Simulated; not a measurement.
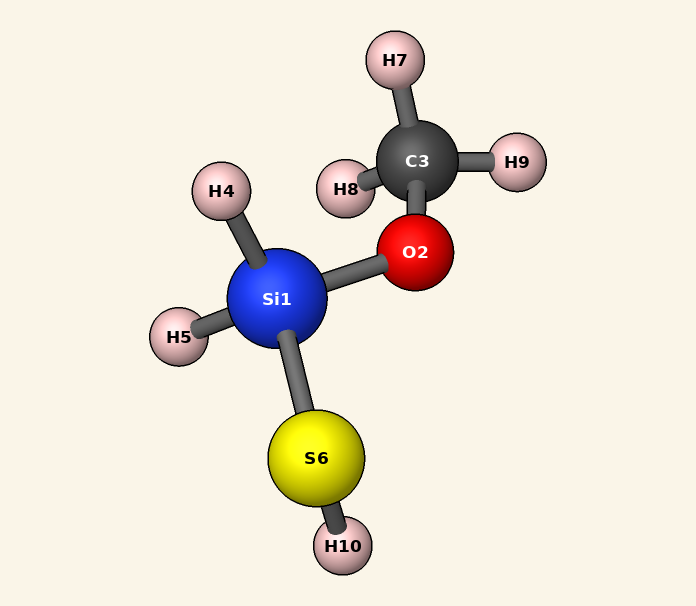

The questions are on Mulliken charges. The geometry was computed by an optimisation with PBE0-D4/def2-TZVP. Method: RKS PBE0-D4/def2-TZVP.

Question: Which atom carries the highest charge (most positive or least negative)?

Answer: Si1 (0.36 e).

Question: And the lowest?

Answer: O2 (−0.32 e).

Give the Mulliken charges atom by atom.

| atom | value (e) |
| --- | --- |
| Si1 | 0.36 |
| O2 | −0.32 |
| C3 | −0.21 |
| H4 | −0.03 |
| H5 | −0.04 |
| S6 | −0.31 |
| H7 | 0.12 |
| H8 | 0.12 |
| H9 | 0.14 |
| H10 | 0.17 |

Mulliken values depend strongly on the basis set and can even reverse the polarity of a bond.

Timing: the PBE0-D4/def2-TZVP vibrational analysis behind this (10 atoms in its input) took 64 s on 4 threads (processor not recorded). The program was a development build.
